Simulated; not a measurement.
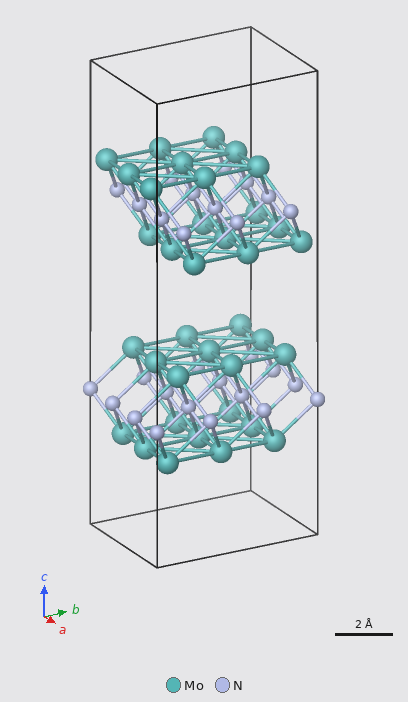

The input geometry (ball-and-stick view of the 3 × 3 repeat of the cell, with the vacuum cut short, seen slightly off an axis). Near neighbours in the crystal (not all of them lie inside the picture): Mo has 6 Mo at 2.77 Å and 3 N at 2.13 Å; N has 6 Mo at 2.13 Å.

## Mo2N: single-point calculation

The run: single-point calculation of Mo2N (slab, 6 atoms in the cell). Method and program: DFT, PBE, dispersion d3bj, plane waves, PAW, PAW set soft_1.

### Input file
```yaml
crystal:
  lattice:
    - [2.7716718096, 0.0, 0.0]
    - [-1.3858359048, 2.4003381981, 0.0]
    - [0.0, 0.0, 23.141747212]
  atoms:
    - { symbol: Mo, position: [0.3333333333, 0.6666666667, 0.3163492168] }
    - { symbol: Mo, position: [0.6666666667, 0.3333333333, 0.1944537704] }
    - { symbol: "N", position: [0.0, 0.0, 0.2554014936] }
    - { symbol: Mo, position: [0.3333333333, 1.1666666667, 0.6197348489] }
    - { symbol: Mo, position: [0.6666666667, 0.8333333333, 0.4978394026] }
    - { symbol: "N", position: [0.0, 0.5, 0.5587871257] }
basis:
  ecutwfc: 420
kpoints:
  Mp_grid: { grid: [12, 12, 1] }
hamiltonian:
  xc: pbe
  pseudopotentials: { kind: paw, paw: { folder: soft_1 } }
  dispersion: d3bj
scf:
  occupations: { method: gaussian, width: 0.1 }
  max_iter: 60
output:
  forces: true
  eigenvalues: true
efield:
  axis: 3
  dipole_correction: true
  ramp_width: 0.04
```

Launch command:
```bash
dft run input.yaml --threads 2 --pin off --max-ram 6144MiB --backend cpu --events-out ev --progress --plain --runs-dir out
```

### Log
```
Error: YAML parse error: error: line 16 column 3: unknown field `Mp_grid`, expected one of mp_grid, list, band_path, initial_grid, further_shifts
  --> <input>:16:3
   |
14 |   ecutwfc: 420
15 | kpoints:
16 |   Mp_grid: { grid: [12, 12, 1] }
   |   ^ unknown field `Mp_grid`, expected one of mp_grid, list, band_path, initial_grid, further_shifts
17 | hamiltonian:
18 |   xc: pbe
   |
```

### Outcome

| quantity | value |
| --- | --- |
| outcome | refused by the program |
| hardware | 2 threads of Intel Xeon (Granite Rapids), 32 GiB of memory available, shared host |

### What went wrong

This input holds a deliberate fault: a misspelt key (`kpoints.mp_grid`). The program refused the input: “YAML parse error: error: line 16 column 3: unknown field `Mp_grid`, expected one of mp_grid, list, band_path, initial_grid, further_shifts --> <input>:16:3 | 14 | ecutwfc: 420 15 | kpoints: 16 | Mp_grid: { grid: [12, 12, 1] } | ^ unknown field `Mp_grid`, expected one of mp_grid, list, band_path, initial_grid, …”

Timing: the run behind this (6 atoms in its input) lasted 0.02 s of wall time on 2 threads of Intel Xeon 6975P-C (Granite Rapids). The machine was shared, and the program was a development build.
